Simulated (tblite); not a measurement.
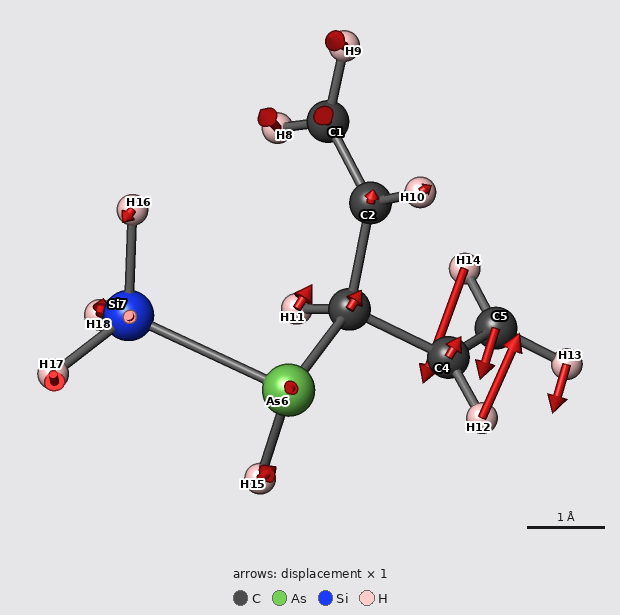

This is a relaxation of C5H11AsSi. The starting structure is drawn; red arrows show the displacements, at their true length. The two geometries are superimposed by the best rigid fit.

Style: ball-and-stick. Shown at a tilt.

Computed with GFN2-xTB geometry optimisation, gas phase (tblite 0.8.0). 

What did the optimiser do to the structure, and how much energy did it gain?

Answer. An H atom moves most after the best rigid fit: 1.63 Å. By element the largest moves are H 1.63 Å, C 0.72 Å, As 0.21 Å, Si 0.20 Å. Among the contacts that change: As–C 1.977 → 2.041 Å, As–H 1.558 → 1.510 Å, C–C 1.517 → 1.485 Å, C–C 1.353 → 1.322 Å. Among the angles between lasting bonds that change: C–C–H 120.9° → 115.5°, C–C–H 119.9° → 115.3°, As–Si–H 109.2° → 113.6°. Groups turn about C–C by about 60°. After 128 geometry steps the energy has fallen by 28.0 kJ/mol.

Timing: the GFN2-xTB geometry optimisation behind this (18 atoms in its input) needed 1.7 s of wall time on one thread of Arm Neoverse N1, with a peak memory of 0.18 GiB. The host was shared with other jobs.
